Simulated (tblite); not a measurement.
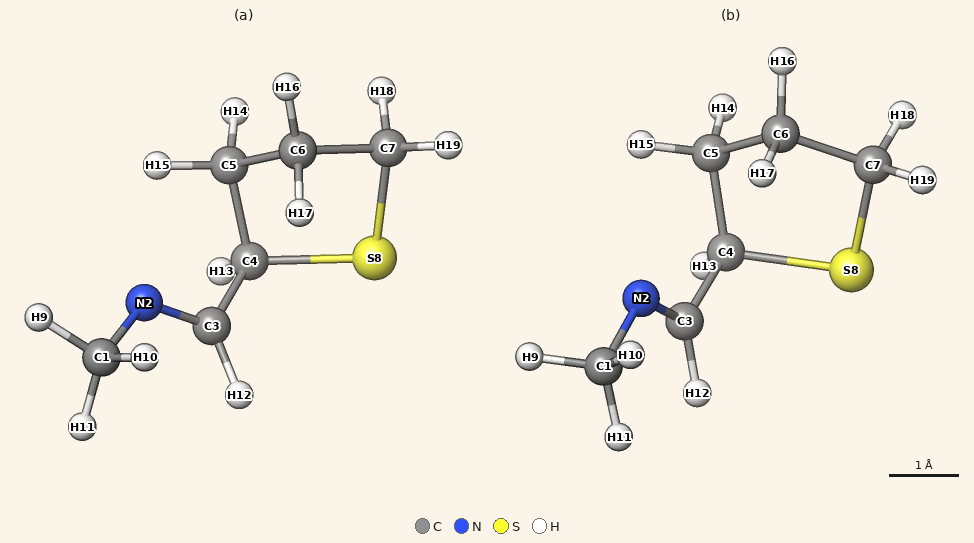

The structure of C6H11NS before (left) and after (right) a relaxation, at one scale.

The picture is a ball-and-stick view, seen from a free direction.

Method: tblite 0.8.0, GFN2-xTB geometry optimisation, gas phase. 

**Describe what moved and what it gained.**

After 91 geometry steps the energy has fallen by 0.724 eV. H11 moves most after the best rigid fit: 0.75 Å. By element the largest moves are H 0.75 Å, C 0.30 Å, N 0.28 Å, S 0.24 Å. Some distances before and after: C1–H9 1.128 → 1.091 Å, C4–S8 1.823 → 1.849 Å, C5–H14 1.115 → 1.092 Å, C6–C7 1.540 → 1.519 Å. Among the angles between lasting bonds that change: C6–C7–S8 97.2° → 106.2°, C3–C4–C5 105.7° → 114.5°, C4–C3–H12 121.1° → 114.6°. Groups turn about C1–N2 by about 50°, C3–C4 by about 25°.

The GFN2-xTB geometry optimisation behind this (19 atoms in its input) needed 0.52 s on one thread of Arm Neoverse V2, with a peak memory of 0.18 GiB. The host was shared, so the time is rough.
